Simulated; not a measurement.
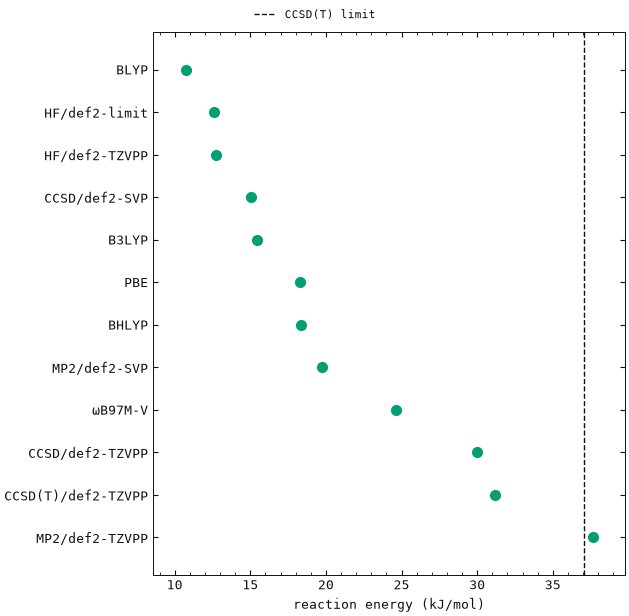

Electronic reaction energy of C₂H₃ClF₂ (FCC(F)Cl) + HF (F) → CHClF₂ (FC(F)Cl) + CH₃F (CF) (SMILES in brackets) at several levels (functionals in def2-TZVPP unless a basis is named), isolated molecules at PBE0-D4 triple-zeta geometries, minima by their frequencies, no zero-point or thermal terms. The line is frozen-core CCSD(T) at the basis limit (MP2 extrapolated from triple and quadruple zeta, plus CCSD(T) less MP2 in a smaller set). No dispersion term is added to BLYP, B3LYP, PBE and BHLYP. The distance of CCSD/def2-SVP, MP2/def2-SVP, CCSD/def2-TZVPP, CCSD(T)/def2-TZVPP and MP2/def2-TZVPP to the limit includes basis error. The limit lies 5.9 kJ/mol from CCSD(T)/def2-TZVPP, so the line itself is uncertain by a part of that.

### What do zero-point energy and temperature add?

Zero-point change 3.5 kJ/mol; at 298.15 K and 1 bar the CCSD(T) limit plus thermal terms gives an enthalpy of reaction of 38.3 and a free energy of 33.2 kJ/mol (harmonic PBE0-D4 modes, ideal gas).

### Which level comes closest to the line (CCSD(T) limit), and which misses most?

Closest MP2/def2-TZVPP (37.6 kJ/mol), against 37.1 kJ/mol; farthest BLYP (10.7 kJ/mol).

Known limits of this run: one conformer of each flexible molecule.
